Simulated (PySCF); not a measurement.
# 4-methylimidazole: a tour of settings, part 2 of 2

PySCF 2.14.0. Atoms count from 0. The steps go on from the part before.

## 5. TDDFT and polarisability: PBE0/6-31G* in benzene

Job settings and geometry (Å):

```
{"job": {"kind": "uv", "xc": "PBE0", "basis": "6-31G*", "solvent": "benzene", "nstates": 3, "ntriplets": 5, "tda": true}, "charge": 0, "multiplicity": 1}
C      1.724773    -0.011104     0.009894
C      0.247168     0.128749     0.048914
C     -0.571418     1.154104     0.432828
N     -1.877106     0.801838     0.286244
C     -1.866444    -0.412761    -0.177610
N     -0.601580    -0.875581    -0.342760
H      2.186252     0.905774     0.364431
H      2.070137    -0.204668    -1.006155
H      2.053843    -0.835202     0.643764
H     -0.302834     2.121723     0.805794
H     -2.737897    -0.992650    -0.407236
H     -0.323697    -1.780909    -0.684134
```

With the program's defaults for keys left out, this is: TDA PBE0/6-31G*, vertical, IEF-PCM benzene (non-equilibrium linear response), core orbitals frozen in the response.

Log:

```text
coarse grid: 10192 points
cycle   1  E = -265.2357778369  dE =  1.157e+00  |g| = 4.134e-01  |ddm| = 3.489e+00
cycle   2  E = -265.1983062007  dE =  3.747e-02  |g| = 5.902e-01  |ddm| = 1.072e+00
cycle   3  E = -265.2805765109  dE = -8.227e-02  |g| = 1.058e-01  |ddm| = 6.255e-01
cycle   4  E = -265.2829793755  dE = -2.403e-03  |g| = 2.810e-02  |ddm| = 1.072e-01
cycle   5  E = -265.2831485503  dE = -1.692e-04  |g| = 9.281e-03  |ddm| = 3.223e-02
cycle   6  E = -265.2831676476  dE = -1.910e-05  |g| = 2.825e-03  |ddm| = 1.031e-02
cycle   7  E = -265.2831695318  dE = -1.884e-06  |g| = 4.042e-04  |ddm| = 2.648e-03
final grid: 99048 points
cycle   8  E = -265.2297237403  dE = -2.701e-05  |g| = 6.929e-03  |ddm| = 2.099e-02
cycle   9  E = -265.2297237581  dE = -1.775e-08  |g| = 7.258e-03  |ddm| = 1.351e-02
cycle  10  E = -265.2297359361  dE = -1.218e-05  |g| = 9.565e-04  |ddm| = 6.516e-03
cycle  11  E = -265.2297361403  dE = -2.042e-07  |g| = 2.186e-04  |ddm| = 9.139e-04
cycle  12  E = -265.2297361490  dE = -8.730e-09  |g| = 1.011e-04  |ddm| = 2.449e-04
cycle  13  E = -265.2297361512  dE = -2.179e-09  |g| = 1.929e-05  |ddm| = 9.356e-05
cycle  14  E = -265.2297361513  dE = -8.555e-11  |g| = 4.345e-06  |ddm| = 2.136e-05
converged SCF energy = -265.2297361513

Static polarisability (au): isotropic 53.809, principal 29.649 61.379 70.398

Singlet excitations
state   eV       nm        f      main configurations
  1   6.8676    180.5   0.32441   H->L 0.88
  2   6.9107    179.4   0.00748   H-1->L 0.98
  3   7.5500    164.2   0.00148   H->L+2 0.99

Triplet excitations (Tamm-Dancoff, eV): 4.5794 5.7298 6.2372 6.3992 7.4153
```

Run time: 6.9 s. Hardware: 1 thread of Arm Neoverse V1, shared host; peak memory 0.55 GiB.

This run: HOMO -6.10 eV, LUMO 1.24 eV; lowest singlet 6.87 eV.

## 6. J couplings: PBE0/STO-3G

The job, as its differences from that of step 5:

```diff
@@ -1,2 +1,2 @@
-{"job": {"kind": "uv", "xc": "PBE0", "basis": "6-31G*", "solvent": "benzene", "nstates": 3, "ntriplets": 5, "tda": true}, "charge": 0, "multiplicity": 1}
+{"job": {"kind": "j", "xc": "PBE0", "basis": "STO-3G", "grid": 4}, "charge": 0, "multiplicity": 1}
 C      1.724773    -0.011104     0.009894
```

With the program's defaults for keys left out, this is: PBE0/STO-3G indirect spin-spin coupling, non-relativistic, gas phase.

Log:

```text
coarse grid: 10192 points
cycle   1  E = -261.8751880854  dE =  1.406e+00  |g| = 4.131e-01  |ddm| = 4.845e+00
cycle   2  E = -261.8059415457  dE =  6.925e-02  |g| = 6.626e-01  |ddm| = 1.390e+00
cycle   3  E = -261.9345047211  dE = -1.286e-01  |g| = 6.276e-02  |ddm| = 8.656e-01
cycle   4  E = -261.9353932705  dE = -8.885e-04  |g| = 3.096e-02  |ddm| = 1.145e-01
cycle   5  E = -261.9356729049  dE = -2.796e-04  |g| = 6.763e-03  |ddm| = 4.616e-02
cycle   6  E = -261.9356855571  dE = -1.265e-05  |g| = 1.932e-03  |ddm| = 1.003e-02
cycle   7  E = -261.9356866731  dE = -1.116e-06  |g| = 3.960e-04  |ddm| = 2.926e-03
final grid: 264432 points
cycle   8  E = -261.9187424884  dE = -1.096e-05  |g| = 2.957e-03  |ddm| = 1.419e-02
cycle   9  E = -261.9187437415  dE = -1.253e-06  |g| = 2.455e-03  |ddm| = 7.383e-03
cycle  10  E = -261.9187454605  dE = -1.719e-06  |g| = 4.021e-04  |ddm| = 3.277e-03
cycle  11  E = -261.9187455099  dE = -4.940e-08  |g| = 6.136e-05  |ddm| = 5.786e-04
cycle  12  E = -261.9187455108  dE = -9.456e-10  |g| = 2.040e-05  |ddm| = 8.879e-05
converged SCF energy = -261.9187455108

Indirect spin-spin couplings (Hz)
  i      j    bonds     total        FC       PSO       DSO        SD
  0 C    1 C    1     36.499    37.312    -1.073     0.260         -
  0 C    2 C    2      0.019     0.208    -0.158    -0.031         -
  0 C    3 N    3      0.071    -0.001     0.054     0.038    -0.020
  0 C    4 C    3      0.842     0.982    -0.042    -0.098         -
  0 C    5 N    2     -0.452    -0.540     0.086     0.004    -0.002
  0 C    6 H    1    106.315   105.621    -0.038     0.732         -
  0 C    7 H    1    105.093   104.376    -0.025     0.743         -
  0 C    8 H    1    105.123   104.405    -0.025     0.743         -
  0 C    9 H    3      0.477     0.653    -0.048    -0.129         -
  0 C   11 H    3      0.126     0.242    -0.052    -0.064         -
  1 C    2 C    1     50.556    55.891    -5.660     0.325         -
  1 C    3 N    2      1.897     1.231     0.305    -0.001     0.362
  1 C    4 C    2      4.769     4.717     0.044     0.008         -
  1 C    5 N    1    -12.079   -13.994     2.156    -0.139    -0.102
  1 C    6 H    2     -4.003    -3.974    -0.042     0.013         -
  1 C    7 H    2     -7.931    -7.969     0.044    -0.006         -
  1 C    8 H    2     -7.930    -7.968     0.044    -0.006         -
  1 C    9 H    2      3.376     4.670    -0.952    -0.342         -
  1 C   10 H    3      0.416     1.123    -0.082    -0.625         -
  1 C   11 H    2     -0.226     1.218    -0.905    -0.538         -
  2 C    3 N    1      2.213    -0.397     3.107    -0.123    -0.373
  2 C    4 C    2     -3.835    -3.876     0.046    -0.006         -
  2 C    5 N    2     -2.877    -2.549    -0.089    -0.007    -0.232
  2 C    6 H    3      1.166     1.307    -0.233     0.092         -
  2 C    7 H    3      3.887     4.215    -0.013    -0.315         -
  2 C    8 H    3      3.893     4.221    -0.013    -0.315         -
  2 C    9 H    1    149.254   148.346    -0.304     1.212         -
  2 C   10 H    3      6.950     7.754    -0.115    -0.689         -
  2 C   11 H    3      4.285     5.126    -0.068    -0.773         -
  3 N    4 C    1      2.079    -0.707     3.809    -0.126    -0.896
  3 N    5 N    2     -0.691    -0.348    -0.425    -0.003     0.085
  3 N    6 H    4      0.180    -0.016     0.086     0.120    -0.009
  3 N    7 H    4      0.553     0.325     0.090     0.136     0.002
  3 N    8 H    4      0.553     0.325     0.090     0.136     0.002
  3 N    9 H    2     -4.910    -5.806     0.716     0.125     0.055
  3 N   10 H    2     -5.067    -6.161     0.820     0.179     0.095
  3 N   11 H    3      1.642     0.865     0.394     0.320     0.063
  4 C    5 N    1     -7.915    -9.874     2.204    -0.132    -0.114
  4 C    6 H    4     -0.445    -0.028    -0.025    -0.391         -
  4 C    7 H    4      0.962     1.297    -0.022    -0.313         -
  4 C    8 H    4      0.961     1.296    -0.022    -0.313         -
  4 C    9 H    3      6.747     7.470    -0.040    -0.683         -
  4 C   10 H    1    159.217   158.144    -0.191     1.264         -
  4 C   11 H    2     -1.355     0.162    -0.889    -0.627         -
  5 N    6 H    3     -2.250    -2.400    -0.014     0.180    -0.016
  5 N    7 H    3     -0.370    -0.425     0.048     0.002     0.005
  5 N    8 H    3     -0.369    -0.424     0.048     0.002     0.005
  5 N    9 H    3     -1.448    -1.733     0.018     0.250     0.017
  5 N   10 H    2     -2.810    -3.373     0.422     0.142    -0.001
  5 N   11 H    1    -51.292   -50.093    -0.589    -0.570    -0.040
  6 H    7 H    2    -14.866   -12.935     0.611    -2.541         -
  6 H    8 H    2    -14.853   -12.920     0.611    -2.544         -
  6 H    9 H    4      0.446    -0.117    -0.268     0.832         -
  6 H   10 H    5     -0.857     0.447     0.247    -1.552         -
  6 H   11 H    4     -1.834    -0.293     0.343    -1.885         -
  7 H    8 H    2    -15.547   -13.693     0.619    -2.474         -
  7 H    9 H    4     -2.560    -1.522     0.193    -1.231         -
  7 H   10 H    5     -1.853    -0.810     0.183    -1.226         -
  8 H    9 H    4     -2.559    -1.521     0.192    -1.230         -
  8 H   10 H    5     -1.851    -0.809     0.183    -1.226         -
  9 H   10 H    4     -1.939     0.257     0.246    -2.442         -
  9 H   11 H    4     -1.287     1.112     0.308    -2.707         -
 10 H   11 H    3     -1.267    -0.047    -0.102    -1.118         -
```

Run time: 4.8 s. Hardware: 1 thread of Arm Neoverse V1, shared host; peak memory 0.48 GiB.

This basis has no tight s functions, so the Fermi-contact terms are rough.

A choice of the couplings up to four bonds, sorted by the number of bonds, with means over like pairs; isotopes 13C, 1H, 15N:

```tsv
pair	bonds	J (Hz)	Fermi contact (Hz)	dihedral (°)
C4–H10	1	159.2	158.1	–
C2–H9	1	149.3	148.3	–
C0–H6	1	105.5	104.8	–
N5–H11	1	-51.3	-50.1	–
C1–C2	1	50.6	55.9	–
C0–C1	1	36.5	37.3	–
C1–N5	1	-12.1	-14.0	–
C4–N5	1	-7.9	-9.9	–
C2–N3	1	2.2	-0.4	–
H6–H7	2	-15.1	-13.2	–
C1–H6	2	-6.6	-6.6	–
N3–H10	2	-5.1	-6.2	–
N3–H9	2	-4.9	-5.8	–
C1–C4	2	4.8	4.7	–
C2–C4	2	-3.8	-3.9	–
C1–H9	2	3.4	4.7	–
C2–N5	2	-2.9	-2.5	–
N5–H10	2	-2.8	-3.4	–
C2–H10	3	7.0	7.8	-180
C4–H9	3	6.7	7.5	-180
C2–H11	3	4.3	5.1	-180
C2–H6	3	3.0	3.2	–
N3–H11	3	1.6	0.9	180
N5–H9	3	-1.4	-1.7	180
H10–H11	3	-1.3	0.0	0
H9–H10	4	-1.9	0.3	–
H6–H9	4	-1.6	-1.1	–
H9–H11	4	-1.3	1.1	–
```

The spin-dipole term was solved for some atoms only; pairs without it lack that part.

Quadrupole couplings from the field gradients of the same density:

```tsv
atom	isotope	eQq/h (MHz)	η
N5	14N	-5.202	0.19
N3	14N	-4.219	0.73
```

Shifts (PBE0/pcSseg-1, scaled to CDCl3 for protons on carbon, raw for the others) and these couplings together give the proton spectrum at 600 MHz below.

1H NMR δ 8.05 (br s, 1H), 6.98 (quint, J = 1.6 Hz, 1H), 6.70 (quint, J = 1.7 Hz, 1H), 2.35 (t, J = 1.5 Hz, 3H).

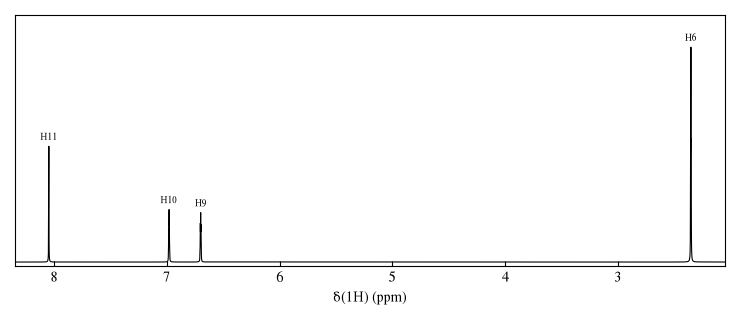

Simulated proton spectrum at 600 MHz, by exact diagonalisation of each spin system; lines 1.2 Hz wide, exchangeable protons uncoupled.

## 7. Side by side: electronic excitations

Excitations and ground-state properties, with basis size and wall time:

```tsv
run	lowest singlet (eV)	brightest (eV)	f	gap (eV)	α (Å³)	μ (D)	functions	time
PBE0/def2-SVPD	5.76	6.42	0.214	6.90	8.70	3.99	168	18 s
PBE0/6-31G* in benzene	6.87	6.87	0.324	7.35	7.97	4.48	96	6.9 s
```

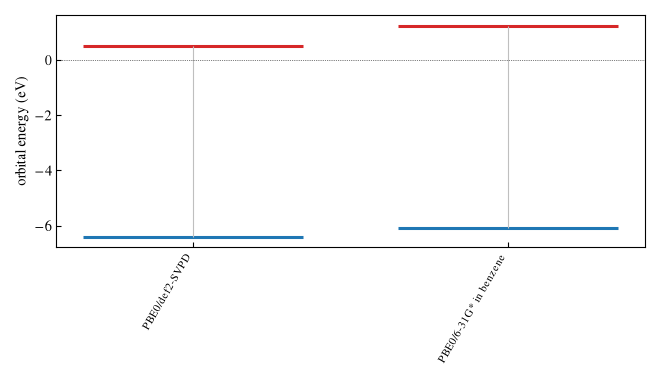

HOMO (blue) and LUMO (red) run by run.

## 8. Results

This closing draws on all 2 parts.

| quantity | value |
| --- | --- |
| 13C shifts against TMS (PBE0/pcSseg-1) | 136.1, 132.1, 128.0, 12.3 ppm |
| 1H shifts against TMS (PBE0/pcSseg-1, means over atoms taken as alike) | 8.05, 7.29, 6.99, 2.38 ppm |
| 15N shifts against NH3 (PBE0/pcSseg-1) | 304.9, 183.7 ppm |
| lowest singlet (PBE0/def2-SVPD) | 5.76 eV (215 nm), f = 0.001 |
| brightest single state of those computed | state 2, 6.42 eV, f = 0.214 |
| lowest triplet | 4.45 eV |
| largest coupling of the table (PBE0/STO-3G) | 1J(C,H) C4–H10, 159.2 Hz |
| range of the lowest singlet | 5.76 to 6.87 eV |
| property runs in this session | 5, of which 1 failed and 1 gave unsound results |

Single values in the summary come from the first run of each kind that ended normally (PBE0/pcSseg-1; PBE0/def2-SVPD; PBE0/STO-3G), which need not be the best level. A minimal basis gives no usable values, so read them as a test of settings alone. At PBE0/pcSseg-1: Shielding is most anisotropic at N3 (span 499 ppm, paramagnetic term -368 ppm). NICS(1)zz of -30 ppm above the planar ring from C1 marks a diatropic (aromatic) ring current. The first singlet state (HOMO→LUMO 0.99) lies at 5.76 eV and is weak; of the 6 states computed, the strongest absorption comes from state 2 at 6.42 eV. The lowest triplet lies 1.31 eV below the lowest singlet (triplets in Tamm-Dancoff, singlets in full TDDFT). States above −ε(HOMO) lie where TDDFT describes them poorly and they hang on the basis; the brightest is among them. Of the pairs tabulated at PBE0/STO-3G, C4–H10 couples most strongly (159.2 Hz; Fermi contact 158.1 Hz). The lowest singlet runs from 5.76 eV (PBE0/def2-SVPD) to 6.87 eV (PBE0/6-31G* in benzene), while the orbital gap spans 6.90 to 7.35 eV. The lowest state need not be the same one in every run. The runs solved for a few states only, so the brightest column depends on that window. Couplings from bases without tight functions are rough.
